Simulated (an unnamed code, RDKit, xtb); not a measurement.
# C5H8F2: ranking a sample of isomers, part 2 of 2

A sample of isomers of C5H8F2 is drawn. Aim: find which of them has the lowest free energy at 298.15 K, then its properties. The sample is small against all isomers, and the most stable one of this formula need not be in it.

xtb, the unnamed code and PySCF; isolated molecules. Earlier steps stand in the parts before.

### Step 10. c540a at MP2/def2-TZVPP

The input, input.yaml:

```yaml
crystal:
  periodic: [false, false, false]
  atoms:
    - {symbol: C, position_ang: [-0.389706, -1.732863, 1.364503]}
    - {symbol: C, position_ang: [0.554706, -0.521008, 1.343535]}
    - {symbol: C, position_ang: [-0.359727, 0.705725, 1.103540]}
    - {symbol: C, position_ang: [-1.724005, 0.116895, 0.685952]}
    - {symbol: C, position_ang: [-1.803313, -1.181809, 1.493694]}
    - {symbol: F, position_ang: [-0.283999, -2.420224, 0.179005]}
    - {symbol: F, position_ang: [-0.079596, -2.623002, 2.348413]}
    - {symbol: H, position_ang: [1.293298, -0.668491, 0.543055]}
    - {symbol: H, position_ang: [1.096650, -0.466733, 2.297880]}
    - {symbol: H, position_ang: [0.047814, 1.400606, 0.355090]}
    - {symbol: H, position_ang: [-0.476809, 1.274967, 2.039741]}
    - {symbol: H, position_ang: [-2.565521, 0.800073, 0.871560]}
    - {symbol: H, position_ang: [-1.721047, -0.124479, -0.389534]}
    - {symbol: H, position_ang: [-2.548015, -1.909576, 1.141973]}
    - {symbol: H, position_ang: [-1.991503, -0.970052, 2.558856]}
basis:
  gaussian:
    orbitals: def2-TZVPP
correlation:
  method: mp2
  frozen_orbitals: {H: 0, F: 1, C: 1}
```

Run with:

```bash
$ dft run input.yaml --threads 4 --pin off --max-ram 7830MiB --events-out events.jsonl --progress --plain --runs-dir runs
```

Output:

```text
Warning: RAYON_NUM_THREADS=4 ignored (pool sized by the plan → 4); use --threads N
Functional definition: HF
  name "HF"
  exchange = exact_x
  correlation = 0
1994 factors; integrals over basis functions are off by at most 9.5e-4 eV
mean field evaluation 1: about -10690.1904 eV, gradient 4.5e1 eV
mean field evaluation 2: about -10690.4961 eV, gradient 4.5e1 eV
mean field evaluation 4: about -10695.2766 eV, gradient 4.6e0 eV
mean field evaluation 8: about -10695.3494 eV, gradient 3.1e-1 eV
mean field -10695.34973128 eV, -393.0468530562 hartree, gradient 2.3e-6 eV, S^2 0.000000; 0 other end points of the search recorded, 0 dependent functions left out
7 core orbitals not correlated: weight in the atoms' cores, before any rotation towards them, 1.000 or more for the frozen orbitals, at most 0.000 for the correlated occupied ones
reference -10695.34973128 eV, -393.0468530562 hartree; 21, 21 occupied and 301, 301 virtual orbitals, 1994 factors
second order -36.44136298 eV of doubles, -0.00000000 eV of singles
Total energy: -10731.79109427 eV, -394.3860484450 hartree
```

Wall time 7.2 s (4 threads of Arm Neoverse V1, shared host); peak memory 1.2 GiB.

### Step 11. c536a at CCSD(T)/def2-SVP

The input, input.yaml:

```yaml
crystal:
  periodic: [false, false, false]
  atoms:
    - symbol: C
      position_ang: [1.110604, -1.776636, -0.409828]
    - symbol: C
      position_ang: [0.236145, -0.783633, -0.587771]
    - symbol: C
      position_ang: [0.580327, 0.581077, -1.108382]
    - symbol: C
      position_ang: [0.196163, 1.709416, -0.154542]
    - symbol: C
      position_ang: [0.891046, 1.712490, 1.187319]
    - symbol: F
      position_ang: [-1.162811, 1.659529, 0.049600]
    - symbol: F
      position_ang: [0.441581, 2.901099, -0.787505]
    - symbol: H
      position_ang: [0.796876, -2.753273, -0.031831]
    - symbol: H
      position_ang: [2.173319, -1.653064, -0.644055]
    - symbol: H
      position_ang: [-0.820405, -0.940565, -0.342207]
    - symbol: H
      position_ang: [0.032509, 0.784086, -2.044835]
    - symbol: H
      position_ang: [1.655912, 0.662889, -1.327880]
    - symbol: H
      position_ang: [1.976885, 1.812995, 1.049018]
    - symbol: H
      position_ang: [0.522292, 2.561590, 1.779815]
    - symbol: H
      position_ang: [0.685557, 0.775895, 1.722908]
basis:
  gaussian:
    orbitals: def2-SVP
correlation:
  method: ccsd_t
  frozen_orbitals: {H: 0, F: 1, C: 1}
```

Run with:

```bash
$ dft run input.yaml --threads 4 --pin off --max-ram 7830MiB --events-out events.jsonl --progress --plain --runs-dir runs
```

Output (excerpt; [...] marks lines left out):

```text
Warning: RAYON_NUM_THREADS=4 ignored (pool sized by the plan → 4); use --threads N
[... 2 set-up lines as earlier in the session ...]
[...]
1401 factors; integrals over basis functions are off by at most 1.5e-3 eV
[...]
mean field -10682.27710082 eV, -392.5664427477 hartree, gradient 1.7e-6 eV, S^2 0.000000; 0 other end points of the search recorded, 0 dependent functions left out
7 core orbitals not correlated: weight in the atoms' cores, before any rotation towards them, 1.000 or more for the frozen orbitals, at most 0.000 for the correlated occupied ones
reference -10682.27710082 eV, -392.5664427477 hartree; 21, 21 occupied and 110, 110 virtual orbitals, 1401 factors
second order -28.65554169 eV of doubles, -0.00000000 eV of singles
cycle   1  -29.46948928 eV  change   -8.1e-1 eV  update   1.1e-1
[...]
cycle   9  -30.33098317 eV  change   -2.2e-6 eV  update   1.5e-5
perturbative correction -0.84663797 eV, -0.0311133714 hartree
Total energy: -10713.45472196 eV, -393.7121991917 hartree
```

It took 27 s on 4 threads of Arm Neoverse V1, shared host; peak memory 1.2 GiB.

### Step 12. The ranking

Energies in kcal/mol from c540a; G adds the thermal terms to the CCSD(T)/def2-SVP + MP2/def2-TZVPP - MP2/def2-SVP energy. The columns left of the relaxed level are at the tight-binding geometries.

```tsv
label	SMILES	spin	GFN2-xTB	HF/STO-3G	r2SCAN-D4/def2-SVP	B3LYP-D3(BJ)/def2-SVP	HF/def2-SVP	MP2/def2-SVP	CCSD(T)/def2-SVP + MP2/def2-TZVPP - MP2/def2-SVP	G	share at equilibrium	T1
c540a	FC1(F)CCCC1	singlet	0.0	0.0	0.0	0.0	0.0	0.0	0.0	0.0	100.0 %	0.009
c536a	C=CCC(C)(F)F	singlet	27.2	47.0	15.9	13.8	12.1	16.1	13.7	8.9	< 0.1 %	0.010
c708c	CC(C)=CC(F)F	singlet	25.9	47.9	20.3	18.1	17.8	21.1	18.8	14.8	< 0.1 %	0.011
```

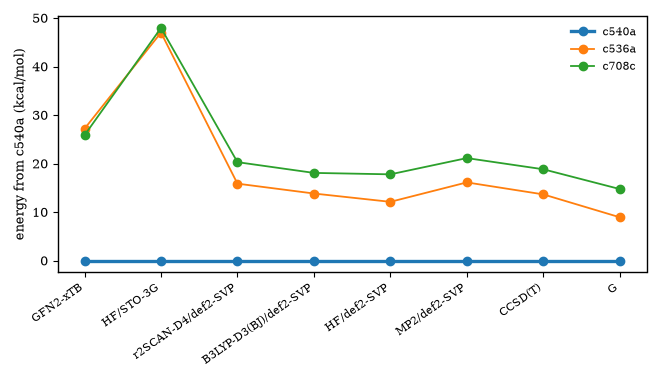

The finalists at each level, measured from c540a.

Lowest found: c540a, `FC1(F)CCCC1`, a singlet. Bond lengths: C1–C2 1.537 Å, C2–C3 1.549 Å, C3–C4 1.543 Å, C1–C5 1.523 Å, C4–C5 1.531 Å, C1–F6 1.374 Å, C1–F7 1.363 Å, C2–H8 1.099 Å, C2–H9 1.099 Å, C3–H10 1.100 Å, C3–H11 1.102 Å, C4–H12 1.100 Å, C4–H13 1.102 Å, C5–H14 1.099 Å, C5–H15 1.102 Å. Some angles: C1–C2–C3 105.3°, C2–C1–C5 106.6°, C2–C1–F6 109.6°, C2–C1–F7 112.7°, C5–C1–F6 109.0°, C5–C1–F7 112.7°, F6–C1–F7 106.2°, C2–C3–C4 105.2°, C3–C4–C5 103.1°, C1–C5–C4 102.4°.

```xyz
15

C    -0.3897   -1.7329    1.3645
C     0.5547   -0.5210    1.3435
C    -0.3597    0.7057    1.1035
C    -1.7240    0.1169    0.6860
C    -1.8033   -1.1818    1.4937
F    -0.2840   -2.4202    0.1790
F    -0.0796   -2.6230    2.3484
H     1.2933   -0.6685    0.5431
H     1.0966   -0.4667    2.2979
H     0.0478    1.4006    0.3551
H    -0.4768    1.2750    2.0397
H    -2.5655    0.8001    0.8716
H    -1.7210   -0.1245   -0.3895
H    -2.5480   -1.9096    1.1420
H    -1.9915   -0.9701    2.5589
```

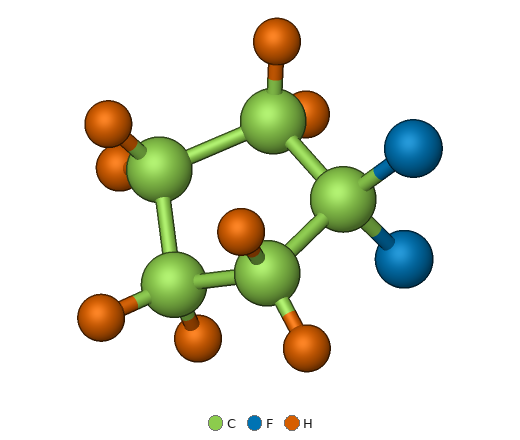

The lowest structure found, seen from a chosen angle (carbon green, fluorine blue, hydrogen orange).

### Step 13. Outcome

This closing draws on all 2 parts.

| quantity | value |
| --- | --- |
| lowest structure found | FC1(F)CCCC1, singlet |
| next finalist | C=CCC(C)(F)F, singlet, 8.9 kcal/mol higher in G |
| share at equilibrium, among the finalists | 100.0 % |
| funnel | 46 starts, 43 minima at GFN2-xTB, 13 screening runs, 3 relaxed, 3 ranked |

**Reading.** The search ends on `FC1(F)CCCC1`. Among the finalists first place is clear (8.9 kcal/mol); structures outside the list aren't covered. GFN2-xTB, HF/STO-3G, r2SCAN-D4/def2-SVP, B3LYP-D3(BJ)/def2-SVP, HF/def2-SVP and MP2/def2-SVP already put its bonding pattern lowest among the structures in one piece. 5 minima inside the window were never screened. Lowest found is not proven lowest: the search is finite, and each finalist counts with one conformer. Only 14 drawn patterns were tried, so whole families of isomers are missing, and the result ranks this sample alone. The lowest isomer need not be the one that is made and kept in a bottle, which depends on barriers.
